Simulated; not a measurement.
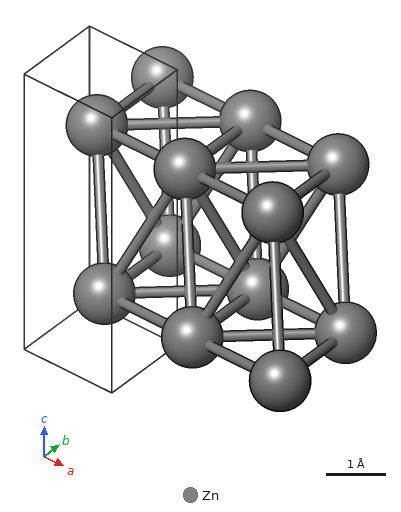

Starting structure of a crystal of Zn (built on the hcp type). Style: ball-and-stick. Shown: the cell of the calculation, repeated 3 × 2 × 1 with one cell outlined, from a free direction.

Case: volume 15.050 Å^3/atom.

Theory: DFT PBE, spin-orbit coupling, plane waves, PAW.

The input:
```yaml
crystal:
  lattice:
    - [2.6320152327, 0.0, 0.0]
    - [-1.3160076164, 2.2793920546, 0.0]
    - [0.0, 0.0, 5.0171659618]
  atoms:
    - { symbol: Zn, position: [0.3333333333, 0.6666666667, 0.75] }
    - { symbol: Zn, position: [0.6666666667, 0.3333333333, 0.25] }
basis:
  ecutwfc: 600
  ecutrho_ratio: 5
kpoints:
  mp_grid: { grid: [18, 18, 10] }
hamiltonian:
  xc: pbe
scf:
  occupations: { method: gaussian, width: 0.05 }
output:
  forces: true
  stress: true
  eigenvalues: true
  populations: true
magnetization:
  noncollinear: true
  spin_orbit: true
relax:
  f_tol: 0.01
  max_steps: 40
  cell: { stress_tol: 0.1, fix: [volume] }
```

> What does the optimiser find from here?

After 3 accepted moves (4 points after the start) the energy has fallen by 0.1 meV per atom. All forces vanish by symmetry, so only the cell relaxes. The pressure goes from 0.91 to 1.11 GPa. At 1 point the geometry stayed and the basis and grid were re-selected for the new cell (energy shift of less than 0.05 meV per atom at most each time). No atom moves by more than 0.005 Å relative to the cell. The drawn cell changes at constant volume: a = b 2.632 → 2.626 Å (−0.2 %), c 5.017 → 5.041 Å (+0.5 %). Near-neighbour distances that change, for instance: Zn1–Zn2 2.933 → 2.941 Å, Zn1–Zn1 2.632 → 2.626 Å. The space group stays P6_3/mmc (No. 194).

The structure at the end:

```
CELL_PARAMETERS angstrom
2.62589 0.00000 0.00000
-1.31294 2.27408 0.00000
0.00000 0.00000 5.04061
ATOMIC_POSITIONS crystal
Zn 0.33333 0.66667 0.75000
Zn 0.66667 0.33333 0.25000
```

Cost: a run of the PBE fixed-volume relaxation with spin-orbit coupling behind this (2 atoms in its input) needed 93 s (wall time) on 4 threads (processor not recorded). The program was a development build.
